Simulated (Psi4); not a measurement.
# wB97X/cc-pVDZ run of Si2H6O (disiloxane)

What is the energy change on altering one bond length of Si2H6O (disiloxane) at wB97X/cc-pVDZ? 

The results are computed with Psi4 1.11.

## 1. Starting point

The species is Si2H6O (9 atoms), meant as a singlet with charge 0. SMILES: `[SiH3]O[SiH3]`. The coordinates come from a PBE0-D4/def2-TZVP relaxation.

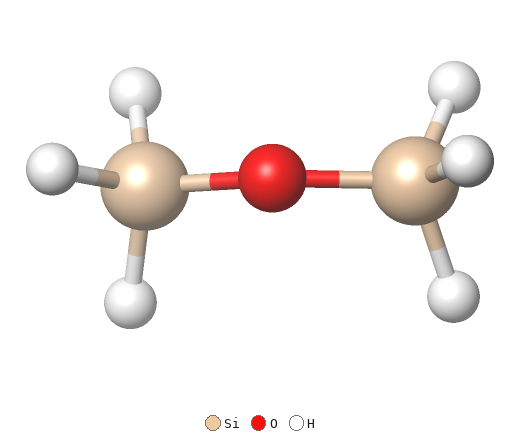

Viewed from a chosen angle; silicon light orange, oxygen red, hydrogen white.

## 2. The energy at wB97X/cc-pVDZ

The input, calc.in:

```
memory 2.2 GB

molecule {
  0 1
  Si    -0.710290     1.052660    -0.919520
  O      0.425550     0.090990    -0.245380
  Si     0.775570    -1.038810     0.881750
  H     -1.787270     0.226580    -1.525660
  H     -0.060640     1.872420    -1.970220
  H     -1.306170     1.942760     0.111330
  H      2.224270    -1.343130     0.800010
  H     -0.009310    -2.275600     0.628780
  H      0.448290    -0.527870     2.238910
  symmetry c1
  no_reorient
  no_com
}

set {
  basis cc-pVDZ
  reference rks
  puream true
  e_convergence 1e-09
  d_convergence 1e-08
  scf_type pk
  dft_radial_points 99
  dft_spherical_points 590
}

energy_value, wavefunction = energy("wb97x", return_wfn=True)
oeprop(wavefunction, "MAYER_INDICES", "LOWDIN_CHARGES", "QUADRUPOLE", title="WB97X")
```

Launch:

```bash
$ psi4 -n 1 calc.in calc.out
```

calc.out:

```text
Psi4 1.11 release

   => Loading Basis Set <=

    Name: CC-PVDZ
    Role: ORBITAL
    Keyword: BASIS

         ---------------------------------------------------------
                                   SCF
                              RKS Reference
                        1 Threads,   2098 MiB Core
         ---------------------------------------------------------

  ==> Geometry <==

    Molecular point group: c1
    Full point group: C1

    Geometry (in Angstrom), charge = 0, multiplicity = 1:

       Center              X                  Y                   Z               Mass
    ------------   -----------------  -----------------  -----------------  -----------------
         SI          -0.710290000000     1.052660000000    -0.919520000000    27.976926534650
         O            0.425550000000     0.090990000000    -0.245380000000    15.994914619570
         SI           0.775570000000    -1.038810000000     0.881750000000    27.976926534650
         H           -1.787270000000     0.226580000000    -1.525660000000     1.007825032230
         H           -0.060640000000     1.872420000000    -1.970220000000     1.007825032230
         H           -1.306170000000     1.942760000000     0.111330000000     1.007825032230
         H            2.224270000000    -1.343130000000     0.800010000000     1.007825032230
         H           -0.009310000000    -2.275600000000     0.628780000000     1.007825032230
         H            0.448290000000    -0.527870000000     2.238910000000     1.007825032230

  Running in c1 symmetry.

  Rotational constants: A =      1.08235  B =      0.09971  C =      0.09754 [cm^-1]
  Rotational constants: A =  32447.95465  B =   2989.26807  C =   2924.05558 [MHz]
  Nuclear repulsion =  159.419028914662164

  Charge       = 0
  Multiplicity = 1
  Electrons    = 42
  Nalpha       = 21
  Nbeta        = 21

  ==> Algorithm <==

  SCF Algorithm Type is PK.
  DIIS enabled.
  MOM disabled.
  Fractional occupation disabled.
  Guess Type is SAD.
  Energy threshold   = 1.00e-09
  Density threshold  = 1.00e-08
  Integral threshold = 1.00e-12

  ==> Primary Basis <==

  Basis Set: CC-PVDZ
    Blend: CC-PVDZ
    Number of shells: 40
    Number of basis functions: 80
    Number of Cartesian functions: 83
    Spherical Harmonics?: true
    Max angular momentum: 2

  ==> DFT Potential <==

   => LibXC <=

    Version 7.1.2

   => Composite Functional: WB97X <=

    wB97X Hyb-GGA Exchange-Correlation Functional

    Deriv               =              1
    GGA                 =           TRUE
    Meta                =          FALSE

    Exchange Hybrid     =           TRUE
    MP2 Hybrid          =          FALSE

   => Exchange-Correlation Functionals <=

    1.0000   wB97X range-separated functional

   => Exact (HF) Exchange <=

    0.8423            HF,LR [omega = 0.3000]
    0.1577               HF

   => LibXC Density Thresholds  <==

    XC_HYB_GGA_XC_WB97X:  1.00E-14

   => Molecular Quadrature <=

    Radial Scheme          =       TREUTLER
    Pruning Scheme         =           NONE
    Nuclear Scheme         =       TREUTLER

    Blocking Scheme        =         OCTREE
    BS radius alpha        =              1
    Pruning alpha          =              1
    Radial Points          =             99
    Spherical Points       =            590
    Total Points           =         498535
    Total Blocks           =           3547
    Max Points             =            256
    Max Functions          =             80
    Weights Tolerance      =       1.00E-15

  ==> Integral Setup <==

  Using in-core PK algorithm.
   Calculation information:
      Number of atoms:                   9
      Number of AO shells:              40
      Number of primitives:            152
      Number of atomic orbitals:        83
      Number of basis functions:        80

      Integral cutoff                 1.00e-12
      Number of threads:                 1

  Performing in-core PK
  Using 15751260 doubles for integral storage.
  We computed 325564 shell quartets total.
  Whereas there are 336610 unique shell quartets.

  Computing range-separated integrals for PK
  We computed 325564 wK shell quartets total.
  Whereas there are 336610 wK unique shell quartets.

  ==> DiskJK: Disk-Based J/K Matrices <==

    J tasked:                  Yes
    K tasked:                  Yes
    wK tasked:                 Yes
    Omega:               3.000E-01
    Memory [MiB]:              566
    Schwarz Cutoff:          1E-12

  Cached 100.0% of DFT collocation blocks in 0.983 [GiB].

  Minimum eigenvalue in the overlap matrix is 1.1314544572E-02.
  Reciprocal condition number of the overlap matrix is 2.7484361897E-03.
    Using symmetric orthogonalization.

  ==> Pre-Iterations <==

  SCF Guess: Superposition of Atomic Densities via on-the-fly atomic UHF (no occupation information).

   -------------------------
    Irrep   Nso     Nmo
   -------------------------
     A         80      80
   -------------------------
    Total      80      80
   -------------------------

  ==> Iterations <==

                        Total Energy        Delta E     RMS |[F,P]|

   @RKS iter SAD:  -657.09176644478100   -6.57092e+02   0.00000e+00
   @RKS iter   1:  -657.70637777131822   -6.14611e-01   6.89893e-03 DIIS/ADIIS
   @RKS iter   2:  -657.66302067841093    4.33571e-02   8.35270e-03 DIIS/ADIIS
   @RKS iter   3:  -657.82720015978748   -1.64179e-01   2.99588e-04 DIIS/ADIIS
   @RKS iter   4:  -657.82784107951704   -6.40920e-04   6.36168e-05 DIIS
   @RKS iter   5:  -657.82788199115987   -4.09116e-05   1.39182e-05 DIIS
   @RKS iter   6:  -657.82788392311500   -1.93196e-06   2.16498e-06 DIIS
   @RKS iter   7:  -657.82788396328942   -4.01744e-08   3.73323e-07 DIIS
   @RKS iter   8:  -657.82788396415674   -8.67317e-10   8.91691e-08 DIIS
   @RKS iter   9:  -657.82788396420960   -5.28644e-11   1.28787e-08 DIIS
   @RKS iter  10:  -657.82788396421165   -2.04636e-12   2.24155e-09 DIIS
  Energy and wave function converged.

  ==> Post-Iterations <==

   Electrons on quadrature grid:
      Ntotal   =   41.9999998391 ; deviation = -1.609e-07

    Orbital Energies [Eh]
    ---------------------

    Doubly Occupied:

       1A    -66.169790     2A    -66.169789     3A    -19.206357
       4A     -5.414703     5A     -5.414661     6A     -3.772900
       7A     -3.772887     8A     -3.769420     9A     -3.769417
      10A     -3.769392    11A     -3.769390    12A     -1.127584
      13A     -0.720480    14A     -0.628683    15A     -0.539267
      16A     -0.522510    17A     -0.522387    18A     -0.450802
      19A     -0.450420    20A     -0.407091    21A     -0.402404

    Virtual:

      22A      0.086247    23A      0.145020    24A      0.148980
      25A      0.152420    26A      0.171852    27A      0.172476
      28A      0.178382    29A      0.200535    30A      0.335461
      31A      0.341720    32A      0.368051    33A      0.368190
      34A      0.368848    35A      0.435937    36A      0.450115
      37A      0.459366    38A      0.465140    39A      0.471920
      40A      0.490020    41A      0.563547    42A      0.571977
      43A      0.575041    44A      0.580301    45A      0.628972
      46A      0.647096    47A      0.727506    48A      0.904517
      49A      0.957049    50A      0.972491    51A      1.003399
      52A      1.008189    53A      1.024483    54A      1.216356
      55A      1.237519    56A      1.345388    57A      1.345522
      58A      1.434200    59A      1.461035    60A      1.524095
      61A      1.581034    62A      1.600162    63A      1.602475
      64A      1.699839    65A      1.745669    66A      1.758164
      67A      1.780554    68A      1.870473    69A      1.929086
      70A      1.993532    71A      2.010339    72A      2.071705
      73A      2.098327    74A      2.104250    75A      2.112085
      76A      2.757502    77A      2.771182    78A      2.838084
      79A      3.031626    80A      3.177953

    Final Occupation by Irrep:
              A
    DOCC [    21 ]
    NA   [    21 ]
    NB   [    21 ]

  @RKS Final Energy:  -657.82788396421165

   => Energetics <=

    Nuclear Repulsion Energy =            159.4190289146621637
    One-Electron Energy =               -1226.5888981375464937
    Two-Electron Energy =                 448.3697575950214400
    DFT Exchange-Correlation Energy =     -39.0277723363487752
    Empirical Dispersion Energy =           0.0000000000000000
    VV10 Nonlocal Energy =                  0.0000000000000000
    Total Energy =                       -657.8278839642116509

Computation Completed

Properties will be evaluated at   0.000000,   0.000000,   0.000000 [a0]

Properties computed using the SCF density matrix

 Multipole Moments:

 ------------------------------------------------------------------------------------
     Multipole            Electronic (a.u.)      Nuclear  (a.u.)        Total (a.u.)
 ------------------------------------------------------------------------------------

 L = 1.  Multiply by 2.5417464519 to convert [e a0] to [Debye]
 Dipole X            :         -7.3572369            7.2329078           -0.1243291
 Dipole Y            :         -1.5701259            1.5438684           -0.0262574
 Dipole Z            :          4.2458186           -4.1737814            0.0720372
 Magnitude           :                                                    0.1460703

 ------------------------------------------------------------------------------------

	total time  =         24 seconds =       0.40 minutes

Properties will be evaluated at   0.000000,   0.000000,   0.000000 [a0]

Properties computed using the WB97X density matrix

 Multipole Moments:

 ------------------------------------------------------------------------------------
     Multipole            Electronic (a.u.)      Nuclear  (a.u.)        Total (a.u.)
 ------------------------------------------------------------------------------------

 L = 1.  Multiply by 2.5417464519 to convert [e a0] to [Debye]
 Dipole X            :         -7.3572369            7.2329078           -0.1243291
 Dipole Y            :         -1.5701259            1.5438684           -0.0262574
 Dipole Z            :          4.2458186           -4.1737814            0.0720372
 Magnitude           :                                                    0.1460703

 L = 2.  Multiply by 1.3450342976 to convert [e a0^2] to [Debye ang]
 Quadrupole XX       :       -122.9067275           96.3671532          -26.5395743
 Quadrupole XY       :         98.3825313          -98.9054286           -0.5228973
 Quadrupole XZ       :        -82.9085338           83.4218746            0.5133408
 Quadrupole YY       :       -187.7520928          161.6975133          -26.0545795
 Quadrupole YZ       :        121.0445162         -121.6272274           -0.5827111
 Quadrupole ZZ       :       -152.9599045          126.6784896          -26.2814149
 Traceless XX        :         31.6328474          -31.8805655           -0.2477181
 Traceless YY        :        -33.2125179           33.4497946            0.2372767
 Traceless ZZ        :          1.5796704           -1.5692291            0.0104413

 ------------------------------------------------------------------------------------
  Lowdin Charges: (a.u.)
   Center  Symbol    Alpha    Beta     Spin     Total
       1    SI     6.83143  6.83143  0.00000  0.33715
       2     O     4.09957  4.09957  0.00000 -0.19914
       3    SI     6.83143  6.83143  0.00000  0.33714
       4     H     0.54062  0.54062  0.00000 -0.08124
       5     H     0.53749  0.53749  0.00000 -0.07498
       6     H     0.54067  0.54067  0.00000 -0.08135
       7     H     0.53749  0.53749  0.00000 -0.07498
       8     H     0.54062  0.54062  0.00000 -0.08124
       9     H     0.54068  0.54068  0.00000 -0.08135

  Total alpha = 21.00000, Total beta = 21.00000, Total charge =  0.00000

  Mayer Bond Indices:

  Irrep: 1 Size: 9 x 9

                 1                   2                   3                   4                   5

    1     0.00000000000000     1.09799100691376     0.04100054196761     0.94239506084083     0.95186756923106
    2     1.09799100691376     0.00000000000000     1.09799915490560     0.00729773951813     0.00338562671355
    3     0.04100054196761     1.09799915490560     0.00000000000000     0.00103450309132     0.00350534537062
    4     0.94239506084083     0.00729773951813     0.00103450309132     0.00000000000000     0.00333282345069
    5     0.95186756923106     0.00338562671355     0.00350534537062     0.00333282345069     0.00000000000000
    6     0.94235130383819     0.00744545612723     0.00092408419230     0.00311864962427     0.00330654950233
    7     0.00350540490483     0.00338566003733     0.95186662530601     0.00042669161835    -0.00004886983717
    8     0.00103556166940     0.00729614867149     0.94239512785795     0.00181566589290     0.00042604754097
    9     0.00092312197292     0.00744743650592     0.94235011466913     0.00015322472017     0.00038062362201

                 6                   7                   8                   9

    1     0.94235130383819     0.00350540490483     0.00103556166940     0.00092312197292
    2     0.00744545612723     0.00338566003733     0.00729614867149     0.00744743650592
    3     0.00092408419230     0.95186662530601     0.94239512785795     0.94235011466913
    4     0.00311864962427     0.00042669161835     0.00181566589290     0.00015322472017
    5     0.00330654950233    -0.00004886983717     0.00042604754097     0.00038062362201
    6     0.00000000000000     0.00038000520857     0.00015381442999     0.00194971780595
    7     0.00038000520857     0.00000000000000     0.00333332273383     0.00330652805720
    8     0.00015381442999     0.00333332273383     0.00000000000000     0.00311867148659
    9     0.00194971780595     0.00330652805720     0.00311867148659     0.00000000000000

  Atomic Valences:

 #  #
 Irrep: 1
      1:    3.981069571338611
      2:    2.232248229393012
      3:    3.981075497360555
      4:    0.959574358756664
      5:    0.966155715594047
      6:    0.959629580728828
      7:    0.966155368028945
      8:    0.959574360283123
      9:    0.959629438839889

    Psi4 run time: 0:00:24.66
```

Run time: 26 s. Hardware: 1 thread of Intel Xeon at 2.60GHz (Ice Lake), shared host; peak memory 1.4 GiB.

(Continued in part 2 of 2.)
